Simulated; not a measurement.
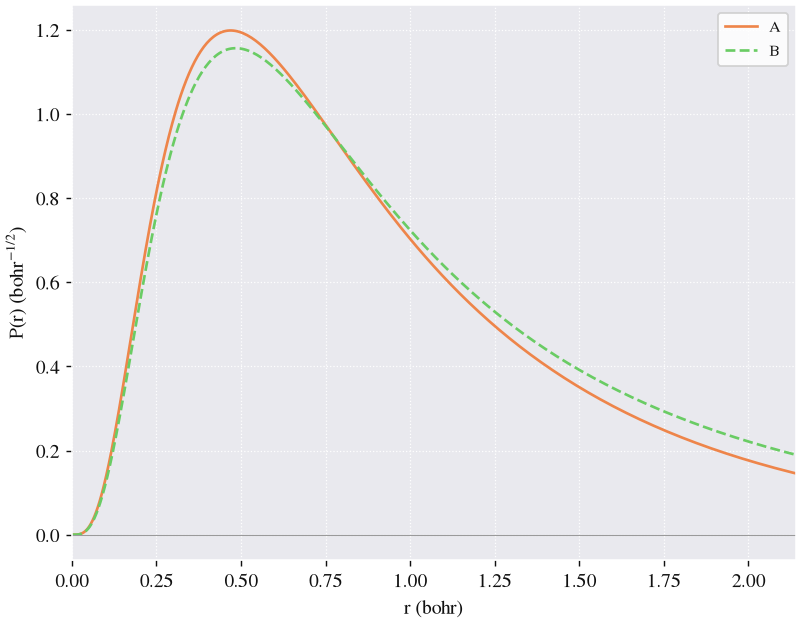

Two nuclei with the same 69 electrons, [Xe] 4f14 6s1 (high spin), were computed: Lu²⁺; Yb⁺. Method: scalar-relativistic Kohn-Sham, LB94 model potential, spin-polarised, spherical densities, finite nucleus; computed with the in-house radial solver.

The plot shows P(r) = r R(r) of the 4f up orbital in both runs (large components where relativistic).

> Assign A and B.

A is Lu²⁺ (⟨r⟩ = 0.707 bohr, eigenvalue −35.8 eV); B is Yb⁺ (⟨r⟩ = 0.764 bohr, eigenvalue −17.4 eV). The larger nuclear charge pulls the orbital in.

Run times: of two timed runs behind this, the shorter needed 12 s of wall time and the longer 16 s, on one thread (processor not recorded).
